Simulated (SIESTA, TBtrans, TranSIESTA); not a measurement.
# Transport through Fe chain with one bond drawn out by 2.0 Å, part 3 of 5

How does Fe chain with one bond drawn out by 2.0 Å carry current as the voltage rises? The current runs along the third cell vector; the first and last atoms are layers of the leads.

SIESTA 5.4.2, TranSIESTA 5.4.2 and TBtrans 5.4.2; LDA, numerical atomic orbitals (DZP), PseudoDojo norm-conserving files converted to PSML; Green functions with half-infinite leads (the session's first sound run).

So far. Step 2 (One principal layer of the lead): SIESTA lists orbital radii in bohr. The longest on the lead's atoms, 6.52 bohr, is 3.45 Å, so two such orbitals overlap up to 6.90 Å; the nearest atoms of layers two apart are 11.30 Å apart. The projectors of the pseudopotentials let the Hamiltonian reach a little farther than the overlap. Step 3 (The junction at zero bias): The open region is not held to a fixed charge; it ends 0.0057 electron under neutrality, which is small.

### 4. T(E) at 0 V

This step: LDA, numerical atomic orbitals (DZP), PseudoDojo norm-conserving files converted to PSML; open system by non-equilibrium Green functions (TBtrans 5.4.2).

With the Hamiltonian fixed, the transmission follows on an energy grid along the real axis; no further self-consistency is needed.

TBT.fdf reads:

```
TS.Voltage 0 eV
%block TBT.k
  1 0 0 0.0
  0 1 0 0.0
  0 0 1 0.0
%endblock TBT.k
%block TBT.Contour.line
  from -2.0125 eV to 2.0125 eV
  delta 0.025 eV
  method mid-rule
%endblock TBT.Contour.line
TBT.T.Bulk true
TBT.DOS.Gf true
TBT.T.Eig 3
TBT.Elecs.Eta 0.0001 eV
TBT.DOS.A true
TBT.Current.Orb true
%include DEV.fdf
```

Started as:

```console
OMP_NUM_THREADS=1 mpirun -n 4 tbtrans TBT.fdf > main.tbt0.out
```

The log of the run:

```text
[set-up: chosen lines alone; mixer, timer, moment and ruler lines and repeats of a warning are left out throughout]
                           *  WELCOME TO TBtrans  *
reinit: Reading from file TBT.fdf
reinit: System Label: DEV
tbt: Number of transport k-points = 1
tbt: Electronic temperature (reference)             =  300.0000 K
tbt: No applied bias
tbt:           >> Electrodes <<
tbt: >> Left
tbt:   Chemical shift                               =    0.000000 eV
tbt:   Electronic temperature                       =  300.000000 K
tbt:   Electrode self-energy imaginary Eta          =  0.1000E-03 eV
tbt: >> Right
tbt:   Chemical shift                               =    0.000000 eV
tbt:   Electronic temperature                       =  300.000000 K
tbt:   Electrode self-energy imaginary Eta          =  0.1000E-03 eV
ts:              >> TBtrans contour <<
 Left principal cell is perfect!
 Right principal cell is perfect!
Region (4): [A]-device
  [ 5 -- 8 ]
  [ 1 -- 4 ]
  [ 5 -- 6 ]
  [ 9 -- 12 ]
  [ 7 -- 8 ]
Region (3): [TRI] device region
tbt: [memory] sum of electrode and sparse: 835.602 kB
tbt: Estimated file size of DEV.TBT_UP.nc: 2.291 MB
[...]
Currents (ensure entire Fermi function window):
Left -> Right, V [V] / I [A]:  0.00000     V /  0.00000     A
Left -> Right, V [V] / P [W]:  0.00000     V /  0.00000     W
[...]
tbt: Estimated file size of DEV.TBT_DN.nc: 2.291 MB
[...]
Currents (ensure entire Fermi function window):
Left -> Right, V [V] / I [A]:  0.00000     V /  0.00000     A
Left -> Right, V [V] / P [W]:  0.00000     V /  0.00000     W
```

It took 4.2 s on 4 MPI ranks of Arm Neoverse V2, shared host; peak memory 0.18 GiB.

This step gave:

```yaml
transmission_of_spin_up: 0.4726
transmission_of_spin_down: 0.3618
open_channels_spin_up: 0.9998
open_channels_spin_down: 3.998
conductance: 0.4173 G₀
thermopower: -3.328 μV/K
```

Each spin. The transmission by energy, zero at the Fermi level:

| energy (eV) | up | down |
| --- | --- | --- |
| -2.0000 | 0.208 | 0.0775 |
| -1.7500 | 0.250 | 0.0986 |
| -1.5000 | 0.287 | 0.124 |
| -1.2500 | 0.319 | 0.155 |
| -1.0000 | 0.341 | 0.195 |
| -0.7500 | 0.369 | 0.245 |
| -0.5000 | 0.399 | 0.279 |
| -0.2500 | 0.433 | 0.315 |
| 0.0000 | 0.473 | 0.362 |
| 0.2500 | 0.518 | 0.419 |
| 0.5000 | 0.572 | 0.485 |
| 0.7500 | 0.633 | 0.554 |
| 1.0000 | 0.703 | 0.624 |
| 1.2500 | 0.813 | 0.691 |
| 1.5000 | 0.931 | 0.737 |
| 1.7500 | 1.03 | 0.835 |
| 2.0000 | 1.10 | 0.993 |

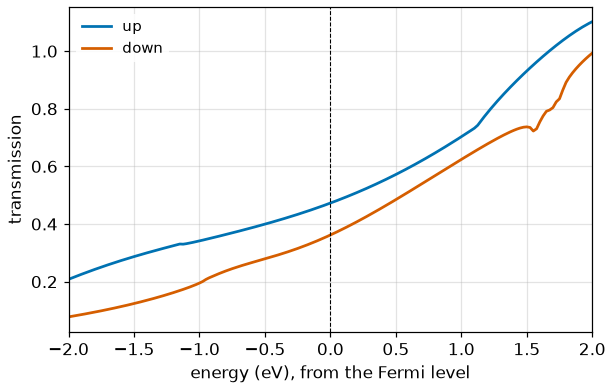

Transmission, plotted against energy.

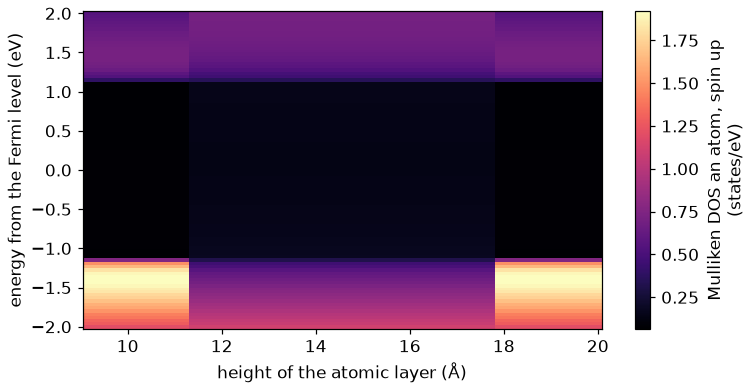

Mulliken DOS an atom, spin up over height of the atomic layer and energy from the Fermi level.

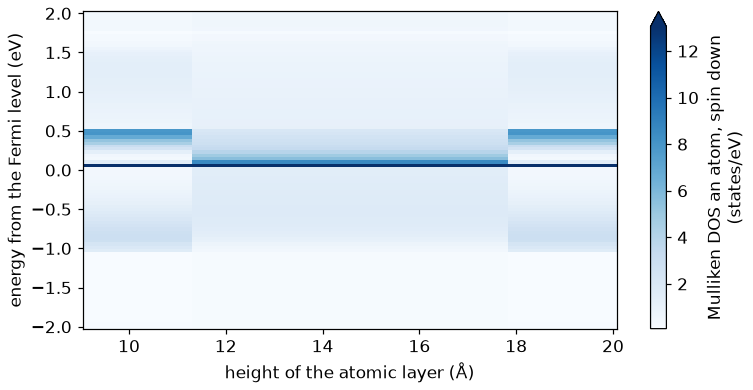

Mulliken DOS an atom, spin down over height of the atomic layer and energy from the Fermi level.

Each spin. Open channels of the lead against energy, zero at the Fermi level:

| energy (eV) | up | down |
| --- | --- | --- |
| -2.0000 | 4.00 | 1.000 |
| -1.7500 | 4.00 | 1.000 |
| -1.5000 | 4.00 | 1.000 |
| -1.2500 | 4.00 | 1.000 |
| -1.0000 | 1.000 | 2.99 |
| -0.7500 | 1.000 | 4.00 |
| -0.5000 | 1.000 | 4.00 |
| -0.2500 | 1.000 | 4.00 |
| 0.0000 | 1.000 | 4.00 |
| 0.2500 | 1.000 | 5.99 |
| 0.5000 | 1.000 | 5.98 |
| 0.7500 | 1.000 | 4.00 |
| 1.0000 | 1.000 | 4.00 |
| 1.2500 | 3.00 | 4.00 |
| 1.5000 | 3.00 | 4.00 |
| 1.7500 | 3.00 | 1.000 |
| 2.0000 | 3.00 | 3.00 |

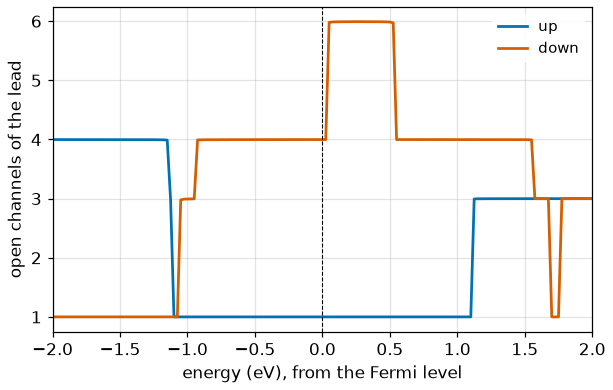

Open channels of the lead, plotted against energy.

The density of states has structure finer than the step of the table below, so its rows give means over 0.25 eV, whole bins alone (the curve runs from -2 to 2 eV). Peaks (eV: height): up -1.475: 5.24, 1.575: 2.72; down 0.050: 69.7, 0.475: 20.6.

Each spin; device region. Table of density of states by energy, zero at the Fermi level; means over each step; values in states/eV:

| energy (eV) | up | down |
| --- | --- | --- |
| -1.75 | 4.97 | 0.581 |
| -1.50 | 5.21 | 0.538 |
| -1.25 | 4.09 | 0.511 |
| -1.00 | 0.498 | 4.48 |
| -0.75 | 0.466 | 8.37 |
| -0.50 | 0.448 | 6.59 |
| -0.25 | 0.436 | 4.82 |
| 0.00 | 0.428 | 15.5 |
| 0.25 | 0.424 | 12.3 |
| 0.50 | 0.424 | 13.2 |
| 0.75 | 0.427 | 4.10 |
| 1.00 | 0.461 | 4.44 |
| 1.25 | 2.13 | 4.50 |
| 1.50 | 2.69 | 3.40 |
| 1.75 | 2.66 | 1.60 |

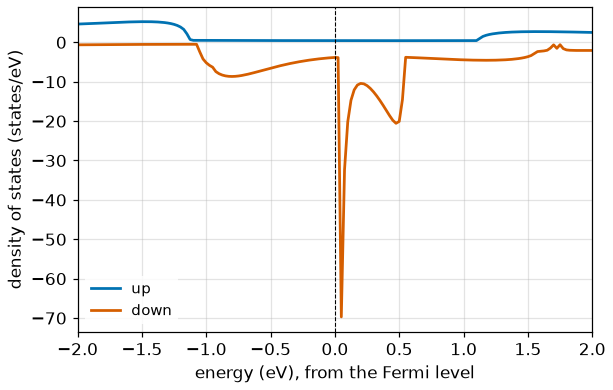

Density of states, plotted against energy. Down spins are drawn negative.

Table of eigenchannel transmission by energy, zero at the Fermi level:

| energy (eV) | channel 1 up | channel 2 up | channel 3 up | channel 1 down | channel 2 down | channel 3 down |
| --- | --- | --- | --- | --- | --- | --- |
| -2.0000 | 0.206 | 7.4e-4 | 7.4e-4 | 0.0775 | 4.8e-13 | 0 |
| -1.7500 | 0.248 | 8.9e-4 | 8.9e-4 | 0.0986 | 5.2e-13 | 0 |
| -1.5000 | 0.285 | 9.4e-4 | 9.4e-4 | 0.124 | 7.8e-13 | 0 |
| -1.2500 | 0.317 | 6.0e-4 | 6.0e-4 | 0.155 | 2.8e-12 | 3.9e-14 |
| -1.0000 | 0.341 | 6.7e-12 | 6.7e-12 | 0.195 | 1.8e-4 | 1.8e-4 |
| -0.7500 | 0.369 | 4.5e-13 | 4.5e-13 | 0.231 | 0.0118 | 0.00128 |
| -0.5000 | 0.399 | 2.5e-13 | 1.5e-13 | 0.264 | 0.0137 | 9.0e-4 |
| -0.2500 | 0.433 | 2.5e-13 | 9.8e-14 | 0.304 | 0.0102 | 3.0e-4 |
| 0.0000 | 0.473 | 2.4e-13 | 1.1e-13 | 0.355 | 0.00677 | 2.3e-5 |
| 0.2500 | 0.518 | 2.3e-13 | 1.9e-13 | 0.415 | 0.00452 | 6.1e-5 |
| 0.5000 | 0.572 | 5.5e-13 | 5.5e-13 | 0.480 | 0.00316 | 4.8e-4 |
| 0.7500 | 0.633 | 3.3e-12 | 3.3e-12 | 0.548 | 0.00229 | 0.00153 |
| 1.0000 | 0.703 | 1.0e-10 | 1.0e-10 | 0.615 | 0.00359 | 0.00359 |
| 1.2500 | 0.778 | 0.0175 | 0.0175 | 0.676 | 0.00709 | 0.00709 |
| 1.5000 | 0.856 | 0.0374 | 0.0374 | 0.713 | 0.0120 | 0.0120 |
| 1.7500 | 0.929 | 0.0497 | 0.0497 | 0.835 | 2.6e-6 | 2.6e-6 |
| 2.0000 | 0.984 | 0.0591 | 0.0591 | 0.941 | 0.0259 | 0.0259 |

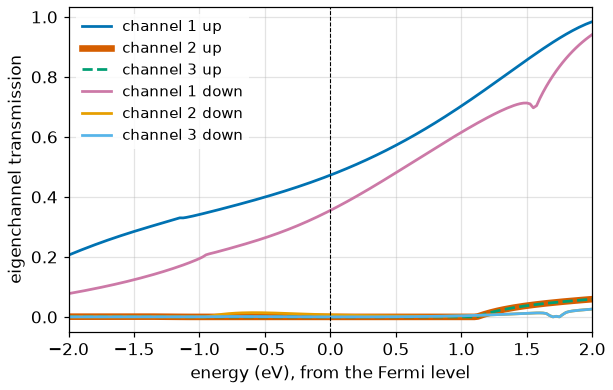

Eigenchannel transmission, plotted against energy.

The conductance is 0.417 G0. By hand: With G0 = 2e²/h = 77.48 µS, G = 0.417 × 77.48 µS = 32.3 µS, a resistance of 30.9 kΩ.

(Part 3 of 5 ends here.)

[Logs are printed without paths, hosts, clocks, repeated set-up lines and the standing remarks that a program may print on its own settings, such as how far it seeks lower states.]

[Hosts, paths, dates, database ids (printed as entryN), source tags and the programs' standing remarks are cut or masked in the printed files.]

[The hand estimate by Mott's formula is printed only where it lies within 25 % of the full integral.]
